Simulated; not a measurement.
**C3H5Cl: vertical energies of changing the electron count**

What does it cost to change the electron count of C3H5Cl? Aim: vertical energies of changing the electron count, for C3H5Cl, run from a script. SMILES: C=C(C)Cl.

Computed with an electronic-structure code, driven from Python. Level of theory: Hartree-Fock/def2-SVPD.

### 1 The structure

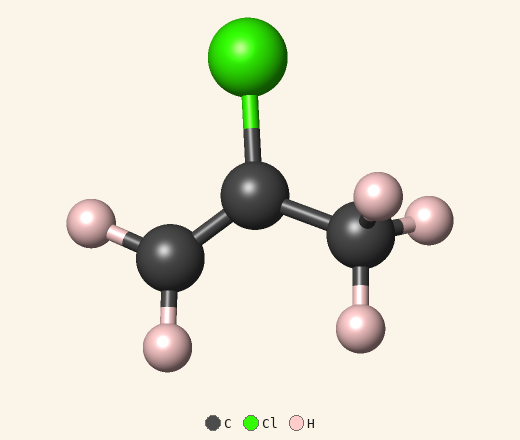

The starting structure, viewed from a chosen angle; carbon dark grey, chlorine green, hydrogen pink.

No structure file is read: the coordinates are typed or built in the script.

### 2 The code

Input file ip.py:

```python
"""Vertical ionisation energy and electron affinity of C3H5Cl."""

import dft as az


def energy_of(molecule, charge=0, unpaired=0):
    calc = molecule.calculation().basis(gaussian="def2-SVPD").functional("hf")
    if charge:
        calc = calc.charge(charge)
    if unpaired:
        calc = calc.spin("collinear", total=unpaired)
    report = calc.run(threads=1, pin="off").report
    if report["published_state_doubts"]:
        print("  doubts:", report["published_state_doubts"])
    return report["free_energy_ev"]


def main() -> None:
    geometry_ang = [
        ("C", (-0.1843, 1.2511, -0.4596)),
        ("C", (-0.2155, -0.0442, -0.4445)),
        ("C", (0.2851, -0.8595, 0.6729)),
        ("Cl", (-0.755, -0.9296, -1.7892)),
        ("H", (-0.6292, 1.8317, -1.3406)),
        ("H", (0.1481, 1.899, 0.3559)),
        ("H", (-0.4407, -1.5019, 1.1015)),
        ("H", (1.1835, -1.4773, 0.3426)),
        ("H", (0.6963, -0.2156, 1.5439)),
    ]
    system = az.Crystal.molecule()
    for symbol, xyz in geometry_ang:
        system = system.atom(symbol, xyz)

    # total-energy differences at one geometry
    parent = energy_of(system, 0, 0)
    cation = energy_of(system, 1, 1)
    print(f"E(N)   = {parent:.5f} eV")
    print(f"E(N-1) = {cation:.5f} eV  (1 unpaired)")
    print(f"vertical ionisation energy {cation - parent:.3f} eV")
    anion = energy_of(system, -1, 1)
    print(f"E(N+1) = {anion:.5f} eV  (1 unpaired)")
    print(f"vertical electron affinity {parent - anion:.3f} eV" + ("" if anion < parent else " (unbound in this basis)"))
    print(f"fundamental gap IP - EA = {cation + anion - 2 * parent:.3f} eV")


if __name__ == "__main__":
    main()
```

### 3 The calls as engine input

The package turns the script's settings into the engine's input (first run):

```yaml
crystal:
  periodic: [false, false, false]
  atoms:
    - { symbol: C, position_ang: [-0.1843, 1.2511, -0.4596] }
    - { symbol: C, position_ang: [-0.2155, -0.0442, -0.4445] }
    - { symbol: C, position_ang: [0.2851, -0.8595, 0.6729] }
    - { symbol: Cl, position_ang: [-0.755, -0.9296, -1.7892] }
    - { symbol: H, position_ang: [-0.6292, 1.8317, -1.3406] }
    - { symbol: H, position_ang: [0.1481, 1.899, 0.3559] }
    - { symbol: H, position_ang: [-0.4407, -1.5019, 1.1015] }
    - { symbol: H, position_ang: [1.1835, -1.4773, 0.3426] }
    - { symbol: H, position_ang: [0.6963, -0.2156, 1.5439] }
basis:
  gaussian:
    orbitals: def2-SVPD
hamiltonian:
  xc: hf
```

### 4 Launch

Command:

```sh
$ python ip.py
```

The program printed:

```text
E(N)   = -15667.25688 eV
E(N-1) = -15658.59330 eV  (1 unpaired)
vertical ionisation energy 8.664 eV
E(N+1) = -15664.72354 eV  (1 unpaired)
vertical electron affinity -2.533 eV (unbound in this basis)
fundamental gap IP - EA = 11.197 eV
```

Wall time 18 s (1 thread of Intel Xeon Gold 6455B (Sapphire Rapids), shared host); peak memory 0.48 GiB.

### 5 Inputs of later runs

The engine's inputs for the other runs:

Run 2, against run 1:

```diff
@@ -17,0 +18,4 @@
+magnetization:
+  spin_polarized: true
+  initial_magnetization: 1.0
+total_charge: 1.0
```

Run 3, against run 1:

```diff
@@ -17,0 +18,4 @@
+magnetization:
+  spin_polarized: true
+  initial_magnetization: 1.0
+total_charge: -1.0
```

Lines on the test bed's own set-up are left out of the output.

### 6 What each run gave

One row for each of the 3 runs:

| run | system | unpaired or total moment | energy (eV) | <S²> | SCF cycles | CPU time (s) |
| --- | --- | --- | --- | --- | --- | --- |
| 1 | C3H5Cl | not set | -15667.2569 | 0.00 | 14 | 0.63 |
| 2 | C3H5Cl, charge +1 | 1 | -15658.5933 | 0.76 | 25 | 1.9 |
| 3 | C3H5Cl, charge -1 | 1 | -15664.7235 | 0.75 | 272 | 15 |

Totals carry meaning only in balanced differences at one level of theory.

### 7 What came out

```
                  quantity      value
vertical ionisation energy   8.664 eV
vertical electron affinity  -2.533 eV
             runs compared          3
```

What this shows: The ionisation energy is a difference of two total energies at the neutral geometry. The added electron isn't bound in this basis, so the negative affinity reflects the basis as much as the molecule. At this unrelaxed geometry removing an electron costs 8.66 eV and an added one is unbound in this basis (by 2.53 eV). Reading the output:
- The geometry is a force-field or estimated start, not a minimum of this method, and the basis set is short of its limit. All parts are taken at fixed geometry, without zero-point energy. At an unrelaxed start these energies can be a whole eV from those at the minimum, and a small affinity can change sign.
- A negative electron affinity means that the anion is unbound here; its size hangs on the basis and tends to about zero as the basis grows, and so does its part in any gap built on it.
